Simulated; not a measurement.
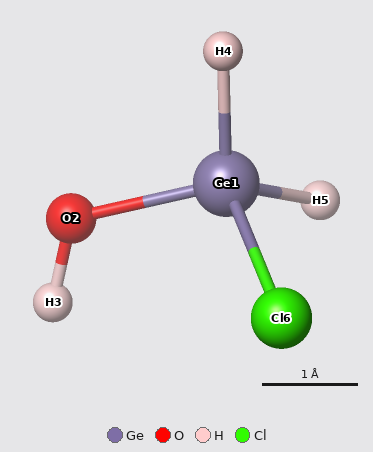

The structure as given in the input (ball-and-stick view, seen at a tilt; atoms are numbered from 1 in the order of the input). Sticks mark near contacts. Bond lengths as drawn: Cl–Ge 2.17 Å, Ge–H 1.52 Å, Ge–O 1.75 Å and H–O 0.95 Å.

## Molecular dynamics, with input and output: GeH3ClO (part 1 of 2)

- system: GeH3ClO
- method: RHF/def2-SVP

One setting was made poor on purpose. It belongs to a series of runs on one base structure; here: dynamics from the start. Figures and captions count atoms from 1; the log counts them from 0 in places.

## Input file
```yaml
crystal:
  periodic: [false, false, false]
  atoms:
    - { symbol: Ge, position_ang: [-0.00539, 0.006678, -0.01967] }
    - { symbol: O, position_ang: [-0.016969, -0.068324, 1.727844] }
    - { symbol: H, position_ang: [-0.846386, -0.193173, 2.163581] }
    - { symbol: H, position_ang: [1.449568, -0.033291, -0.447958] }
    - { symbol: H, position_ang: [-0.790801, 1.210474, -0.526423] }
    - { symbol: Cl, position_ang: [-1.013522, -1.750463, -0.791975] }
basis:
  gaussian: { orbitals: def2-SVP }
hamiltonian:
  xc: hf
md:
  timestep: 2.5
  n_steps: 40
  ensemble: nve
  temperature: 300.0
  initial_velocities: maxwell_boltzmann
  seed: 669133
```

Run on 1 thread of Arm Neoverse V2, 24 GiB of memory available, shared host.

Launch command:
```bash
dft run input.yaml --threads 1 --pin off --max-ram 2048MiB --backend cpu --events-out ev --progress --plain --runs-dir out
```

## Output
```
Engine: dft, aarch64-unknown-linux-gnu
Functional definition: HF
  exchange = exact_x
  correlation = 0
813 factors; integrals over basis functions are off by at most 3.3e-4 eV
mean field evaluation 1: about -71048.4352 eV, gradient 3.4e1 eV
mean field evaluation 2: about -71048.4632 eV, gradient 3.4e1 eV
mean field evaluation 4: about -71050.8312 eV, gradient 2.2e0 eV
mean field evaluation 8: about -71050.8508 eV, gradient 6.6e-5 eV
mean field -71050.85075205 eV, -2611.0706051414 hartree, gradient 2.6e-5 eV, S^2 0.000000; 0 other end points of the search recorded, 0 dependent functions left out
the calculation of the forces begins
reference -71050.85075205 eV, -2611.0706051414 hartree; 30, 30 occupied and 49, 49 virtual orbitals, 813 factors
md step     0: t =     0.00 fs  T =   300.0 K  F+E_penalty+E_count = -71050.85075205 eV  E_kin = 0.155112 eV  conserved = -71050.69564005 eV  (33 SCF iters)
these checks for a lower state are left out or cut short: starts, cluster_reference, orbital_swaps, neighbouring_geometries, increment
813 factors; integrals over basis functions are off by at most 2.8e-4 eV
mean field evaluation 16: about -71050.7492 eV, gradient 1.6e-3 eV
mean field -71050.74918048 eV, -2611.0668724551 hartree, gradient 2.2e-5 eV, S^2 0.000000; 0 other end points of the search recorded, 0 dependent functions left out
[... from here on the field's lines of each further geometry are left out, up to the last ...]
md step     1: t =     2.50 fs  T =   182.6 K  F+E_penalty+E_count = -71050.74918048 eV  E_kin = 0.094418 eV  conserved = -71050.65476263 eV  (32 SCF iters)
md step     2: t =     5.00 fs  T =   208.6 K  F+E_penalty+E_count = -71050.74598073 eV  E_kin = 0.107843 eV  conserved = -71050.63813755 eV  (33 SCF iters)
md step     3: t =     7.50 fs  T =   217.7 K  F+E_penalty+E_count = -71050.74974179 eV  E_kin = 0.112573 eV  conserved = -71050.63716884 eV  (32 SCF iters)
md step     4: t =    10.00 fs  T =   100.8 K  F+E_penalty+E_count = -71050.65581416 eV  E_kin = 0.052098 eV  conserved = -71050.60371600 eV  (32 SCF iters)
md step     5: t =    12.50 fs  T =   225.5 K  F+E_penalty+E_count = -71050.78461537 eV  E_kin = 0.116614 eV  conserved = -71050.66800113 eV  (32 SCF iters)
md step     6: t =    15.00 fs  T =   190.3 K  F+E_penalty+E_count = -71050.78426550 eV  E_kin = 0.098373 eV  conserved = -71050.68589240 eV  (33 SCF iters)
md step     7: t =    17.50 fs  T =   138.4 K  F+E_penalty+E_count = -71050.73315054 eV  E_kin = 0.071567 eV  conserved = -71050.66158356 eV  (33 SCF iters)
md step     8: t =    20.00 fs  T =   239.6 K  F+E_penalty+E_count = -71050.77752035 eV  E_kin = 0.123872 eV  conserved = -71050.65364882 eV  (33 SCF iters)
md step     9: t =    22.50 fs  T =   111.3 K  F+E_penalty+E_count = -71050.63803628 eV  E_kin = 0.057557 eV  conserved = -71050.58047931 eV  (33 SCF iters)
md step    10: t =    25.00 fs  T =   139.0 K  F+E_penalty+E_count = -71050.70818845 eV  E_kin = 0.071847 eV  conserved = -71050.63634113 eV  (33 SCF iters)
md step    11: t =    27.50 fs  T =   211.8 K  F+E_penalty+E_count = -71050.79199308 eV  E_kin = 0.109510 eV  conserved = -71050.68248275 eV  (33 SCF iters)
md step    12: t =    30.00 fs  T =   122.9 K  F+E_penalty+E_count = -71050.72972008 eV  E_kin = 0.063568 eV  conserved = -71050.66615237 eV  (33 SCF iters)
md step    13: t =    32.50 fs  T =   224.1 K  F+E_penalty+E_count = -71050.78849359 eV  E_kin = 0.115852 eV  conserved = -71050.67264147 eV  (33 SCF iters)
md step    14: t =    35.00 fs  T =   210.1 K  F+E_penalty+E_count = -71050.72880754 eV  E_kin = 0.108644 eV  conserved = -71050.62016309 eV  (32 SCF iters)
md step    15: t =    37.50 fs  T =   141.8 K  F+E_penalty+E_count = -71050.69202202 eV  E_kin = 0.073297 eV  conserved = -71050.61872506 eV  (32 SCF iters)
md step    16: t =    40.00 fs  T =   222.9 K  F+E_penalty+E_count = -71050.73366647 eV  E_kin = 0.115268 eV  conserved = -71050.61839821 eV  (32 SCF iters)
md step    17: t =    42.50 fs  T =   212.6 K  F+E_penalty+E_count = -71050.77626942 eV  E_kin = 0.109930 eV  conserved = -71050.66633981 eV  (33 SCF iters)
md step    18: t =    45.00 fs  T =   155.8 K  F+E_penalty+E_count = -71050.75113849 eV  E_kin = 0.080530 eV  conserved = -71050.67060896 eV  (33 SCF iters)
md step    19: t =    47.50 fs  T =   257.9 K  F+E_penalty+E_count = -71050.81432413 eV  E_kin = 0.133329 eV  conserved = -71050.68099518 eV  (33 SCF iters)
md step    20: t =    50.00 fs  T =   175.0 K  F+E_penalty+E_count = -71050.72549001 eV  E_kin = 0.090494 eV  conserved = -71050.63499571 eV  (33 SCF iters)
md step    21: t =    52.50 fs  T =   159.2 K  F+E_penalty+E_count = -71050.66658996 eV  E_kin = 0.082330 eV  conserved = -71050.58426038 eV  (33 SCF iters)
md step    22: t =    55.00 fs  T =   263.3 K  F+E_penalty+E_count = -71050.79503064 eV  E_kin = 0.136140 eV  conserved = -71050.65889025 eV  (32 SCF iters)
md step    23: t =    57.50 fs  T =   132.6 K  F+E_penalty+E_count = -71050.72924650 eV  E_kin = 0.068555 eV  conserved = -71050.66069178 eV  (33 SCF iters)
md step    24: t =    60.00 fs  T =   197.9 K  F+E_penalty+E_count = -71050.78939832 eV  E_kin = 0.102348 eV  conserved = -71050.68705076 eV  (33 SCF iters)
md step    25: t =    62.50 fs  T =   210.7 K  F+E_penalty+E_count = -71050.76643548 eV  E_kin = 0.108933 eV  conserved = -71050.65750227 eV  (32 SCF iters)
md step    26: t =    65.00 fs  T =    91.4 K  F+E_penalty+E_count = -71050.63294190 eV  E_kin = 0.047243 eV  conserved = -71050.58569853 eV  (33 SCF iters)
md step    27: t =    67.50 fs  T =   192.7 K  F+E_penalty+E_count = -71050.73399255 eV  E_kin = 0.099620 eV  conserved = -71050.63437296 eV  (32 SCF iters)
md step    28: t =    70.00 fs  T =   155.2 K  F+E_penalty+E_count = -71050.71923869 eV  E_kin = 0.080234 eV  conserved = -71050.63900451 eV  (32 SCF iters)
md step    29: t =    72.50 fs  T =    83.1 K  F+E_penalty+E_count = -71050.69905315 eV  E_kin = 0.042965 eV  conserved = -71050.65608858 eV  (33 SCF iters)
md step    30: t =    75.00 fs  T =   177.9 K  F+E_penalty+E_count = -71050.78755086 eV  E_kin = 0.091989 eV  conserved = -71050.69556187 eV  (33 SCF iters)
md step    31: t =    77.50 fs  T =    73.9 K  F+E_penalty+E_count = -71050.70357319 eV  E_kin = 0.038191 eV  conserved = -71050.66538248 eV  (33 SCF iters)
md step    32: t =    80.00 fs  T =    72.2 K  F+E_penalty+E_count = -71050.67628004 eV  E_kin = 0.037311 eV  conserved = -71050.63896915 eV  (33 SCF iters)
md step    33: t =    82.50 fs  T =   160.0 K  F+E_penalty+E_count = -71050.68509827 eV  E_kin = 0.082729 eV  conserved = -71050.60236916 eV  (33 SCF iters)
md step    34: t =    85.00 fs  T =    57.4 K  F+E_penalty+E_count = -71050.65259029 eV  E_kin = 0.029685 eV  conserved = -71050.62290538 eV  (33 SCF iters)
md step    35: t =    87.50 fs  T =   116.1 K  F+E_penalty+E_count = -71050.71702746 eV  E_kin = 0.060035 eV  conserved = -71050.65699241 eV  (32 SCF iters)
md step    36: t =    90.00 fs  T =   141.5 K  F+E_penalty+E_count = -71050.75562451 eV  E_kin = 0.073158 eV  conserved = -71050.68246677 eV  (34 SCF iters)
md step    37: t =    92.50 fs  T =    39.7 K  F+E_penalty+E_count = -71050.68985099 eV  E_kin = 0.020521 eV  conserved = -71050.66933031 eV  (22 SCF iters)
md step    38: t =    95.00 fs  T =   121.6 K  F+E_penalty+E_count = -71050.72350741 eV  E_kin = 0.062846 eV  conserved = -71050.66066101 eV  (32 SCF iters)
md step    39: t =    97.50 fs  T =   126.9 K  F+E_penalty+E_count = -71050.71043725 eV  E_kin = 0.065606 eV  conserved = -71050.64483171 eV  (33 SCF iters)
the calculation of the forces begins
reference -71050.59563992 eV, -2611.0612299435 hartree; 30, 30 occupied and 49, 49 virtual orbitals, 813 factors
813 factors; integrals over basis functions are off by at most 4.6e-4 eV
mean field -71050.59563992 eV, -2611.0612299435 hartree, gradient 2.2e-5 eV, S^2 0.000000; 1 other end points of the search recorded, 0 dependent functions left out
the calculation of the forces begins
reference -71050.59563992 eV, -2611.0612299435 hartree; 30, 30 occupied and 49, 49 virtual orbitals, 813 factors
md step    40: t =   100.00 fs  T =    53.0 K  F+E_penalty+E_count = -71050.59563992 eV  E_kin = 0.027381 eV  conserved = -71050.56825928 eV  (34 SCF iters)
```

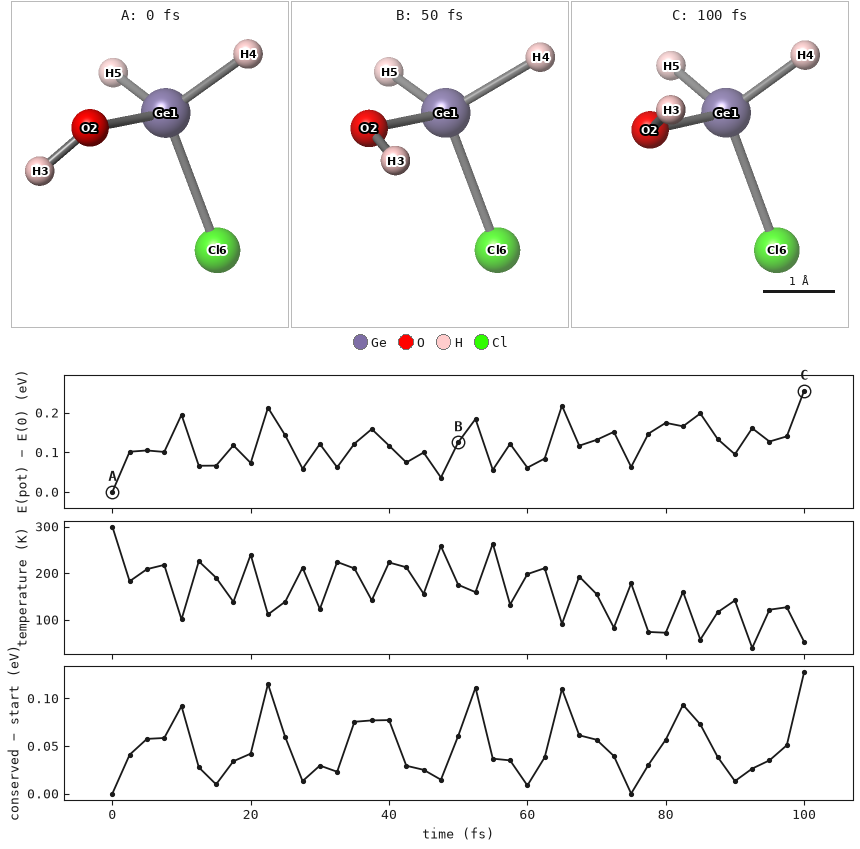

Frames of the molecular dynamics (ball-and-stick, seen at a tilt) above the curves, on which the letters mark them. The trajectory kept here has 41 frames over 100 fs. The temperature starts at 300 K, ranges from 40 to 300 K and averages 133 K over the second half. The potential energy ends 0.255 eV above its first value. The conserved quantity stays within 0.13 eV. After an unweighted best fit of the last frame on the first, the root-mean-square displacement is 0.49 Å, and H3 has moved furthest (0.86 Å).

```
Total energy: -71050.59563992 eV, -2611.0612299435 hartree
Atom 0 at     0.007698    -0.003331    -0.018841 Å, force    -1.748443     0.673160     0.103727 eV/Å
Atom 1 at    -0.143100    -0.051475     1.715195 Å, force     2.342419    -0.511194     2.092212 eV/Å
Atom 2 at     0.665313    -0.272277     2.271834 Å, force    -2.468643     0.591528    -1.803861 eV/Å
Atom 3 at     1.396712    -0.074371    -0.403745 Å, force     1.848814    -0.257957    -0.539828 eV/Å
Atom 4 at    -0.643297     1.301158    -0.552021 Å, force     0.006423    -0.588474     0.211710 eV/Å
Atom 5 at    -1.029089    -1.736722    -0.791573 Å, force     0.019431     0.092938    -0.063961 eV/Å
Dipole moment:     0.546290     0.263457     0.072052 e Å
```

## Trajectory as extended XYZ (Å, eV, eV/Å), 41 frames, from step=0 to step=40
```
6
Properties=species:S:1:pos:R:3:forces:R:3 step=0 time_fs=0.0 energy=-71050.85075 temperature=300.0
Ge   -0.0054    0.0067   -0.0197   -0.0036   0.0027   0.0026
O    -0.0170   -0.0683    1.7278    0.0030  -0.0015   0.0000
H    -0.8464   -0.1932    2.1636   -0.0011   0.0003  -0.0005
H     1.4496   -0.0333   -0.4480   -0.0017  -0.0018  -0.0004
H    -0.7908    1.2105   -0.5264    0.0010   0.0013  -0.0014
Cl   -1.0135   -1.7505   -0.7920    0.0024  -0.0010  -0.0003
6
Properties=species:S:1:pos:R:3:forces:R:3 step=1 time_fs=2.5 energy=-71050.74918 temperature=182.6
Ge   -0.0029    0.0060   -0.0186   -2.2646   0.3967   0.3037
O    -0.0192   -0.0590    1.7275    1.0198   0.2290  -0.4950
H    -0.8133   -0.2661    2.1585   -1.0128  -0.2393   0.5449
H     1.3672   -0.0567   -0.4332    1.9162   0.0083  -0.5668
H    -0.8376    1.2075   -0.5381    0.3551  -0.3452   0.1853
Cl   -1.0149   -1.7504   -0.7940   -0.0137  -0.0495   0.0279
6
Properties=species:S:1:pos:R:3:forces:R:3 step=2 time_fs=5.0 energy=-71050.74598 temperature=208.6
Ge   -0.0023    0.0056   -0.0172   -1.4621   0.2468  -0.0955
O    -0.0176   -0.0487    1.7252   -1.9267  -0.7896   1.3514
H    -0.8409   -0.3533    2.1860    1.9882   0.7700  -1.1838
H     1.3996   -0.0797   -0.4524    0.9803   0.1152  -0.2852
H    -0.8632    1.1839   -0.5386    0.4318  -0.2513   0.1604
Cl   -1.0162   -1.7504   -0.7959   -0.0115  -0.0910   0.0527
6
Properties=species:S:1:pos:R:3:forces:R:3 step=3 time_fs=7.5 energy=-71050.74974 temperature=217.7
Ge   -0.0029    0.0054   -0.0160    0.6324  -0.3510  -0.4824
O    -0.0232   -0.0415    1.7280    2.1528   0.9326  -1.1173
H    -0.7495   -0.3945    2.1428   -2.1025  -0.9897   1.2172
H     1.4905   -0.0958   -0.4887   -0.8968   0.2635   0.3202
H    -0.8630    1.1453   -0.5296    0.1895   0.2382  -0.0371
Cl   -1.0176   -1.7506   -0.7978    0.0245  -0.0936   0.0994
6
Properties=species:S:1:pos:R:3:forces:R:3 step=4 time_fs=10.0 energy=-71050.65581 temperature=100.8
Ge   -0.0030    0.0049   -0.0151    1.4393  -0.7667  -0.5907
O    -0.0207   -0.0307    1.7267   -1.9726  -1.3492   1.4390
H    -0.7839   -0.4949    2.1723    2.0419   1.2688  -1.2217
H     1.5278   -0.0961   -0.5058   -1.4457   0.2827   0.4913
H    -0.8514    1.1209   -0.5228   -0.1050   0.6682  -0.2395
Cl   -1.0190   -1.7510   -0.7995    0.0422  -0.1038   0.1216
6
Properties=species:S:1:pos:R:3:forces:R:3 step=5 time_fs=12.5 energy=-71050.78461 temperature=225.5
Ge   -0.0019    0.0038   -0.0147    0.6419  -0.4084  -0.4475
O    -0.0257   -0.0250    1.7307    1.0576   0.6126  -0.5883
H    -0.6961   -0.5194    2.1287   -1.0724  -0.7543   0.7330
H     1.4786   -0.0795   -0.4935   -0.6968   0.1838   0.2608
H    -0.8461    1.1365   -0.5303    0.0060   0.4341  -0.1191
Cl   -1.0202   -1.7515   -0.8010    0.0637  -0.0678   0.1611
6
Properties=species:S:1:pos:R:3:forces:R:3 step=6 time_fs=15.0 energy=-71050.78426 temperature=190.3
Ge   -0.0003    0.0024   -0.0147   -1.5209   0.3382  -0.0967
O    -0.0267   -0.0170    1.7326   -0.2310  -0.3759   0.1249
H    -0.6725   -0.5890    2.1290    0.1519   0.1886   0.0301
H     1.3878   -0.0518   -0.4656    1.2436   0.0119  -0.3767
H    -0.8404    1.1780   -0.5449    0.2795  -0.1381   0.1342
Cl   -1.0214   -1.7522   -0.8022    0.0769  -0.0246   0.1842
6
Properties=species:S:1:pos:R:3:forces:R:3 step=7 time_fs=17.5 energy=-71050.73315 temperature=138.4
Ge    0.0001    0.0012   -0.0148   -2.0441   0.6974  -0.0133
O    -0.0285   -0.0104    1.7349   -0.8949  -1.0972   0.4755
H    -0.6398   -0.6473    2.1311    0.7781   0.8677  -0.3661
H     1.3713   -0.0235   -0.4602    1.7238  -0.0814  -0.5404
H    -0.8181    1.2113   -0.5515    0.3296  -0.4236   0.2397
Cl   -1.0224   -1.7528   -0.8031    0.1076   0.0371   0.2046
6
Properties=species:S:1:pos:R:3:forces:R:3 step=8 time_fs=20.0 energy=-71050.77752 temperature=239.6
Ge   -0.0012    0.0007   -0.0149    0.1126   0.5397  -0.4108
O    -0.0337   -0.0080    1.7390    1.1570   1.2650  -1.1712
H    -0.5605   -0.6537    2.1113   -1.2908  -1.5459   1.1241
H     1.4580   -0.0001   -0.4872   -0.2326  -0.1381   0.0995
H    -0.7760    1.2193   -0.5438    0.1002  -0.2337   0.1297
Cl   -1.0233   -1.7535   -0.8037    0.1536   0.1131   0.2287
6
Properties=species:S:1:pos:R:3:forces:R:3 step=9 time_fs=22.5 energy=-71050.63804 temperature=111.3
Ge   -0.0024    0.0005   -0.0153    1.5743   0.0659  -0.4756
O    -0.0346   -0.0008    1.7386   -1.7144  -2.5749   1.1271
H    -0.5585   -0.7526    2.1587    1.6114   2.3143  -1.1942
H     1.5307    0.0151   -0.5082   -1.3514  -0.2158   0.4464
H    -0.7279    1.2132   -0.5283   -0.2888   0.2584  -0.1236
Cl   -1.0239   -1.7539   -0.8039    0.1690   0.1521   0.2199
6
Properties=species:S:1:pos:R:3:forces:R:3 step=10 time_fs=25.0 energy=-71050.70819 temperature=139.0
Ge   -0.0024    0.0004   -0.0161    1.6023  -0.0627  -0.2074
O    -0.0419   -0.0033    1.7426    0.8962   1.4697  -1.3577
H    -0.4601   -0.7131    2.1347   -1.0204  -1.7457   1.1190
H     1.5226    0.0174   -0.5025   -1.2134  -0.2613   0.4041
H    -0.6971    1.2227   -0.5202   -0.4397   0.3990  -0.1821
Cl   -1.0242   -1.7540   -0.8037    0.1750   0.2010   0.2241
6
Properties=species:S:1:pos:R:3:forces:R:3 step=11 time_fs=27.5 energy=-71050.79199 temperature=211.8
Ge   -0.0010    0.0003   -0.0171    0.0207   0.3360   0.1031
O    -0.0458   -0.0002    1.7414   -0.6307  -1.2421   0.3141
H    -0.4227   -0.7780    2.1776    0.5054   1.0355  -0.5466
H     1.4419    0.0040   -0.4726    0.1991  -0.2696  -0.0676
H    -0.6925    1.2560   -0.5230   -0.2351  -0.0621   0.0014
Cl   -1.0242   -1.7539   -0.8031    0.1406   0.2023   0.1956
```

Timing: the run behind this (6 atoms in its input) took 44 s on one thread of Arm Neoverse V2. The machine was shared, so the time is rough. The program was a development build.
